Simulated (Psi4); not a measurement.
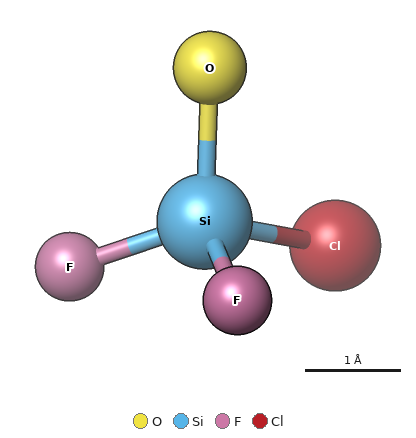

The structure (ball-and-stick view, seen at a tilt). Bond lengths as drawn: Cl–Si 2.01 Å, F–Si 1.57 Å and O–Si 1.64 Å.

## Single-point calculation of SiClOF2

SiClOF2, multiplicity 2, SMILES [O][Si](F)(F)Cl, computed with PBE0/cc-pVTZ, UKS (Psi4 1.11).

The geometry comes from this level: PBE0-D4/def2-TZVP.

The input (calc.py):
```python
import psi4

psi4.set_memory('1600 MB')
psi4.set_num_threads(1)
psi4.set_output_file('run.log', False)

geom = psi4.geometry("""
0 2
O     -0.173100     0.048700     1.622400
Si     0.071000    -0.092200     0.005600
F     -0.374600    -1.493300    -0.542700
F      1.581700     0.074400    -0.383900
Cl    -1.055100     1.388700    -0.742800
symmetry c1
""")

options = {'basis': 'cc-pVTZ', 'reference': 'uks', 'scf_type': 'df', 'guess': 'sad'}
psi4.set_options(options)

E = psi4.energy("pbe0")
print(f'total energy {E:.8f} hartree = {E * 27.211386:.5f} eV')
for k, v in sorted(psi4.core.scalar_variables().items()):
    print(f'{k:45s} {v:18.10f}')
```

Run on 1 thread of Intel Xeon @ 2.60GHz (Ice Lake), 24 GiB of memory available, shared host.

Command:
```bash
python calc.py
```

The program's output:
```
h
    h
    h

    -----------------------------------------------------------------------

    Memory:     1.5 GiB
    Threads:    1
                ecpint, einsums, f̶o̶r̶t̶e̶, gauxc, gcp, g̶d̶m̶a̶, geometric, g̶p̶u̶_̶d̶f̶c̶c̶,
                i̶n̶t̶e̶g̶r̶a̶t̶o̶r̶x̶x̶, i̶p̶i̶, libefp, m̶d̶i̶, m̶p̶2̶d̶, m̶r̶c̶c̶, ooo,
                o̶p̶e̶n̶f̶e̶r̶m̶i̶o̶n̶p̶s̶i̶4̶, pcmsolver, p̶s̶i̶4̶f̶o̶c̶k̶c̶i̶, p̶s̶i̶x̶a̶s̶,
                p̶y̶e̶i̶n̶s̶u̶m̶s̶, r̶e̶s̶p̶, s̶i̶m̶i̶n̶t̶, s̶n̶s̶m̶p̶2̶,
                v̶2̶r̶d̶m̶_̶c̶a̶s̶s̶c̶f̶

   => Loading Basis Set <=

    Name: CC-PVTZ
    Role: ORBITAL
    Keyword: BASIS

         ---------------------------------------------------------
                                   SCF
                              UKS Reference
                        1 Threads,   1525 MiB Core
         ---------------------------------------------------------

  ==> Geometry <==

    Molecular point group: c1
    Full point group: C1

    Geometry (in Angstrom), charge = 0, multiplicity = 2:

       Center              X                  Y                   Z               Mass
    ------------   -----------------  -----------------  -----------------  -----------------
         O           -0.047006814124    -0.120654494153     1.771812838920    15.994914619570
         SI           0.197093185876    -0.261554494153     0.155012838920    27.976926534650
         F           -0.248506814124    -1.662654494153    -0.393287161080    18.998403162730
         F            1.707793185876    -0.094954494153    -0.234487161080    18.998403162730
         CL          -0.929006814124     1.219345505847    -0.593387161080    34.968852682000

  Running in c1 symmetry.

  Rotational constants: A =      0.13944  B =      0.08390  C =      0.08347 [cm^-1]
  Rotational constants: A =   4180.15864  B =   2515.11480  C =   2502.41948 [MHz]
  Nuclear repulsion =  309.297036644550076

  Charge       = 0
  Multiplicity = 2
  Electrons    = 57
  Nalpha       = 29
  Nbeta        = 28

  ==> Algorithm <==

  SCF Algorithm Type is DF.
  DIIS enabled.
  MOM disabled.
  Fractional occupation disabled.
  Guess Type is SAD.
  Energy threshold   = 1.00e-06
  Density threshold  = 1.00e-06
  Integral threshold = 1.00e-12

  ==> Primary Basis <==

  Basis Set: CC-PVTZ
    Blend: CC-PVTZ
    Number of shells: 54
    Number of basis functions: 158
    Number of Cartesian functions: 183
    Spherical Harmonics?: true
    Max angular momentum: 3

  ==> DFT Potential <==

   => LibXC <=

    Version 7.1.2

   => Composite Functional: PBE0 <=

    PBE0 Hyb-GGA Exchange-Correlation Functional

    Deriv               =              1
    GGA                 =           TRUE
    Meta                =          FALSE

    Exchange Hybrid     =           TRUE
    MP2 Hybrid          =          FALSE

   => Exchange Functionals <=

    0.7500   Perdew, Burke & Ernzerhof

   => Exact (HF) Exchange <=

    0.2500               HF

   => Correlation Functionals <=

    1.0000   Perdew, Burke & Ernzerhof

   => LibXC Density Thresholds  <==

    XC_HYB_GGA_XC_PBEH:  1.00E-15

   => Molecular Quadrature <=

    Radial Scheme          =       TREUTLER
    Pruning Scheme         =           NONE
    Nuclear Scheme         =       TREUTLER

    Blocking Scheme        =         OCTREE
    BS radius alpha        =              1
    Pruning alpha          =              1
    Radial Points          =             75
    Spherical Points       =            302
    Total Points           =         107754
    Total Blocks           =            883
    Max Points             =            256
    Max Functions          =            158
    Weights Tolerance      =       1.00E-15

   => Loading Basis Set <=

    Name: (CC-PVTZ AUX)
    Role: JKFIT
    Keyword: DF_BASIS_SCF

  ==> Integral Setup <==

  DFHelper Memory: AOs need 0.095 GiB; user supplied 0.749 GiB.
  SCF_SUBTYPE=INCORE selected. In-core MEM_DF algorithm will be used.
  Using in-core AOs.

  ==> MemDFJK: Density-Fitted J/K Matrices <==

    J tasked:                   Yes
    K tasked:                   Yes
    wK tasked:                   No
    Memory [MiB]:               766
    Algorithm:                 Core
    Schwarz Cutoff:           1E-12
    Mask sparsity (%):       1.2017
    Fitting Condition:        1E-10

   => Auxiliary Basis Set <=

  Basis Set: (CC-PVTZ AUX)
    Blend: CC-PVTZ-JKFIT
    Number of shells: 149
    Number of basis functions: 479
    Number of Cartesian functions: 578
    Spherical Harmonics?: true
    Max angular momentum: 4

  Cached 100.0% of DFT collocation blocks in 0.369 [GiB].

  Minimum eigenvalue in the overlap matrix is 3.2893215101E-03.
  Reciprocal condition number of the overlap matrix is 7.4999381327E-04.
    Using symmetric orthogonalization.

  ==> Pre-Iterations <==

  SCF Guess: Superposition of Atomic Densities via on-the-fly atomic UHF (no occupation information).

   -------------------------
    Irrep   Nso     Nmo
   -------------------------
     A        158     158
   -------------------------
    Total     158     158
   -------------------------

  ==> Iterations <==

                           Total Energy        Delta E     RMS |[F,P]|

   @DF-UKS iter SAD: -1023.82727075352807   -1.02383e+03   0.00000e+00
   @DF-UKS iter   1: -1023.88546249887440   -5.81917e-02   6.10901e-03 DIIS/ADIIS
   @DF-UKS iter   2: -1019.52405101593081    4.36141e+00   1.76265e-02 DIIS/ADIIS
   @DF-UKS iter   3: -1024.24077129438911   -4.71672e+00   3.44888e-03 DIIS/ADIIS
   @DF-UKS iter   4: -1024.29925721570612   -5.84859e-02   2.11312e-03 DIIS/ADIIS
   @DF-UKS iter   5: -1024.33620226616586   -3.69451e-02   8.39373e-04 DIIS/ADIIS
   @DF-UKS iter   6: -1024.34527744865204   -9.07518e-03   2.25584e-04 DIIS/ADIIS
   @DF-UKS iter   7: -1024.34593536537182   -6.57917e-04   6.20620e-05 DIIS
   @DF-UKS iter   8: -1024.34599166072121   -5.62953e-05   1.99478e-05 DIIS
   @DF-UKS iter   9: -1024.34599813700106   -6.47628e-06   9.10488e-06 DIIS
   @DF-UKS iter  10: -1024.34599998997192   -1.85297e-06   4.12579e-06 DIIS
   @DF-UKS iter  11: -1024.34600047320396   -4.83232e-07   1.56898e-06 DIIS
   @DF-UKS iter  12: -1024.34600068412965   -2.10926e-07   7.75650e-07 DIIS
  Energy and wave function converged.

  ==> Post-Iterations <==

   Electrons on quadrature grid:
      Nalpha   =   29.0000070457 ; deviation = 7.046e-06
      Nbeta    =   28.0000072542 ; deviation = 7.254e-06
      Ntotal   =   57.0000142999 ; deviation = 1.430e-05

   @Spin Contamination Metric:   3.429605102E-03
   @S^2 Expected:                7.500000000E-01
   @S^2 Observed:                7.534296051E-01
   @S   Expected:                5.000000000E-01
   @S   Observed:                5.000000000E-01

    Orbital Energies [Eh]
    ---------------------

    Alpha Occupied:

       1A   -101.775383     2A    -66.397310     3A    -24.804818
       4A    -24.804737     5A    -19.305282     6A     -9.579882
       7A     -7.312835     8A     -7.308391     9A     -7.307168
      10A     -5.454817    11A     -3.790561    12A     -3.789875
      13A     -3.788782    14A     -1.276979    15A     -1.255892
      16A     -1.069100    17A     -0.898150    18A     -0.614456
      19A     -0.551911    20A     -0.536123    21A     -0.522973
      22A     -0.494454    23A     -0.489231    24A     -0.474829
      25A     -0.462361    26A     -0.440655    27A     -0.407893
      28A     -0.386882    29A     -0.384065

    Alpha Virtual:

      30A      0.017832    31A      0.071301    32A      0.077000
      33A      0.089585    34A      0.133692    35A      0.208906
      36A      0.214383    37A      0.226383    38A      0.278513
      39A      0.292265    40A      0.299982    41A      0.364696
      42A      0.365467    43A      0.394566    44A      0.406588
      45A      0.484013    46A      0.500885    47A      0.521861
      48A      0.541302    49A      0.594768    50A      0.627797
      51A      0.647147    52A      0.673854    53A      0.677082
      54A      0.747468    55A      0.763557    56A      0.805473
      57A      0.865114    58A      0.893433    59A      0.898935
      60A      0.958933    61A      1.014297    62A      1.030572
      63A      1.046896    64A      1.077578    65A      1.100297
      66A      1.117088    67A      1.128159    68A      1.172036
      69A      1.210902    70A      1.211223    71A      1.297419
      72A      1.332572    73A      1.409087    74A      1.490592
      75A      1.571536    76A      1.634872    77A      1.690762
      78A      1.846073    79A      1.876282    80A      1.906681
      81A      1.908173    82A      1.954713    83A      1.959053
      84A      1.989455    85A      1.990198    86A      2.045397
      87A      2.045783    88A      2.078532    89A      2.151900
      90A      2.157991    91A      2.196591    92A      2.218665
      93A      2.230049    94A      2.234749    95A      2.235427
      96A      2.303019    97A      2.469993    98A      2.471841
      99A      2.509872   100A      2.566570   101A      2.578770
     102A      2.613899   103A      2.624722   104A      2.665250
     105A      2.676274   106A      2.727517   107A      2.860567
     108A      3.114989   109A      3.677617   110A      3.733437
     111A      3.848053   112A      4.575436   113A      4.682239
     114A      4.686483   115A      4.692843   116A      4.712295
     117A      4.921724   118A      5.026393   119A      5.049719
     120A      5.071551   121A      5.111522   122A      5.164358
     123A      5.182504   124A      5.232204   125A      5.305655
     126A      5.413523   127A      6.202622   128A      6.207523
     129A      6.497264   130A      6.526066   131A      6.678168
     132A      6.820980   133A      6.833636   134A      6.844997
     135A      6.846593   136A      6.850253   137A      6.853114
     138A      6.871547   139A      6.882154   140A      6.900455
     141A      6.904530   142A      6.912002   143A      6.928419
     144A      6.956288   145A      6.973460   146A      8.285537
     147A      8.296961   148A      8.304755   149A      8.335703
     150A      8.510880   151A      8.601779   152A      8.631110
     153A      8.667791   154A      8.718892   155A      8.768630
     156A      8.823164   157A     10.963487   158A     11.018013

    Beta Occupied:

       1A   -101.774738     2A    -66.397501     3A    -24.804705
       4A    -24.804624     5A    -19.280697     6A     -9.579248
       7A     -7.311848     8A     -7.306818     9A     -7.306798
      10A     -5.455077    11A     -3.790781    12A     -3.790103
      13A     -3.789164    14A     -1.276563    15A     -1.255618
      16A     -0.995612    17A     -0.892659    18A     -0.611572
      19A     -0.551506    20A     -0.527505    21A     -0.517801
      22A     -0.488051    23A     -0.474184    24A     -0.473754
      25A     -0.428478    26A     -0.394647    27A     -0.389523
      28A     -0.373085

    Beta Virtual:

      29A     -0.210115    30A      0.021216    31A      0.072570
      32A      0.083156    33A      0.107070    34A      0.135061
      35A      0.212961    36A      0.214937    37A      0.231714
      38A      0.281722    39A      0.293330    40A      0.306107
      41A      0.365703    42A      0.375966    43A      0.395748
      44A      0.409305    45A      0.490748    46A      0.504306
      47A      0.524515    48A      0.545861    49A      0.601278
      50A      0.631022    51A      0.658310    52A      0.683279
      53A      0.713186    54A      0.755183    55A      0.765235
      56A      0.805623    57A      0.869963    58A      0.896938
      59A      0.899439    60A      0.963338    61A      1.018900
      62A      1.029917    63A      1.048909    64A      1.081728
      65A      1.104397    66A      1.121158    67A      1.144109
      68A      1.188687    69A      1.211183    70A      1.217225
      71A      1.304005    72A      1.338414    73A      1.424579
      74A      1.511767    75A      1.612052    76A      1.654959
      77A      1.699029    78A      1.848845    79A      1.899982
      80A      1.909941    81A      1.910770    82A      1.959755
      83A      1.961297    84A      1.991259    85A      1.992672
      86A      2.048634    87A      2.050228    88A      2.082422
      89A      2.155613    90A      2.161331    91A      2.206166
      92A      2.224570    93A      2.230893    94A      2.237952
      95A      2.242883    96A      2.320208    97A      2.472111
      98A      2.472546    99A      2.512385   100A      2.568646
     101A      2.579934   102A      2.614084   103A      2.627065
     104A      2.669261   105A      2.676837   106A      2.729853
     107A      2.860649   108A      3.116848   109A      3.753501
     110A      3.787488   111A      3.862111   112A      4.587037
     113A      4.682810   114A      4.687467   115A      4.693582
     116A      4.715864   117A      4.933227   118A      5.079925
     119A      5.091862   120A      5.123511   121A      5.172185
     122A      5.205237   123A      5.222013   124A      5.246149
     125A      5.312011   126A      5.433120   127A      6.289197
     128A      6.308671   129A      6.537377   130A      6.581722
     131A      6.705359   132A      6.821262   133A      6.833964
     134A      6.845629   135A      6.846804   136A      6.850644
     137A      6.853516   138A      6.871858   139A      6.882508
     140A      6.901407   141A      6.904849   142A      6.912414
     143A      6.930706   144A      6.956933   145A      6.977742
     146A      8.285874   147A      8.297350   148A      8.307236
     149A      8.340404   150A      8.522758   151A      8.601901
     152A      8.631614   153A      8.670090   154A      8.720819
     155A      8.768859   156A      8.848678   157A     10.963755
     158A     11.018332

    Final Occupation by Irrep:
              A
    DOCC [    28 ]
    SOCC [     1 ]
    NA   [    29 ]
    NB   [    28 ]

  @DF-UKS Final Energy: -1024.34600068412965

   => Energetics <=

    Nuclear Repulsion Energy =            309.2970366445500758
    One-Electron Energy =               -2034.5808212591834945
    Two-Electron Energy =                 760.1269527631740175
    DFT Exchange-Correlation Energy =     -59.1891688326700987
    Empirical Dispersion Energy =           0.0000000000000000
    VV10 Nonlocal Energy =                  0.0000000000000000
    Total Energy =                      -1024.3460006841296490

  UHF NO Occupations:
  HONO-2 :   27  A 1.9994717
  HONO-1 :   28  A 1.9992951
  HONO-0 :   29  A 1.0000000
  LUNO+0 :   30  A 0.0007049
  LUNO+1 :   31  A 0.0005283
  LUNO+2 :   32  A 0.0002887
  LUNO+3 :   33  A 0.0001793

Computation Completed

Properties will be evaluated at   0.000000,   0.000000,   0.000000 [a0]

Properties computed using the SCF density matrix

 Multipole Moments:

 ------------------------------------------------------------------------------------
     Multipole            Electronic (a.u.)      Nuclear  (a.u.)        Total (a.u.)
 ------------------------------------------------------------------------------------

 L = 1.  Multiply by 2.5417464519 to convert [e a0] to [Debye]
 Dipole X            :          0.4311552           -0.5221094           -0.0909542
 Dipole Y            :         -0.4014325            0.5355367            0.1341042
 Dipole Z            :         -1.3464342            1.1473129           -0.1991214
 Magnitude           :                                                    0.2567215

 ------------------------------------------------------------------------------------

	total time  =         13 seconds =       0.22 minutes
```

Standard output:
```
total energy -1024.34600068 hartree = -27873.87442 eV
CURRENT ENERGY                                  -1024.3460006841
CURRENT REFERENCE ENERGY                        -1024.3460006841
DD SOLVATION ENERGY                                 0.0000000000
DFT FUNCTIONAL TOTAL ENERGY                     -1024.3460006841
DFT TOTAL ENERGY                                -1024.3460006841
DFT VV10 ENERGY                                     0.0000000000
DFT XC ENERGY                                     -59.1891688327
GRID ELECTRONS ALPHA                               29.0000070457
GRID ELECTRONS BETA                                28.0000072542
GRID ELECTRONS TOTAL                               57.0000142999
NUCLEAR REPULSION ENERGY                          309.2970366446
ONE-ELECTRON ENERGY                             -2034.5808212592
PCM POLARIZATION ENERGY                             0.0000000000
PE ENERGY                                           0.0000000000
SCF ITERATION ENERGY                            -1024.3460006841
SCF ITERATIONS                                     12.0000000000
SCF TOTAL ENERGY                                -1024.3460006841
TWO-ELECTRON ENERGY                               760.1269527632
XC GRID RADIAL POINTS                              75.0000000000
XC GRID SPHERICAL POINTS                          302.0000000000
XC GRID TOTAL POINTS                           107754.0000000000
```

Key numbers:

| quantity | value |
| --- | --- |
| outcome | converged |
| total energy | −1024.346001 hartree |
| basis functions | 158 |
| ⟨S²⟩ | 0.753 |
| dipole moment | 0.65 D |
| wall time | 15 s |
| peak memory | 0.76 GiB |
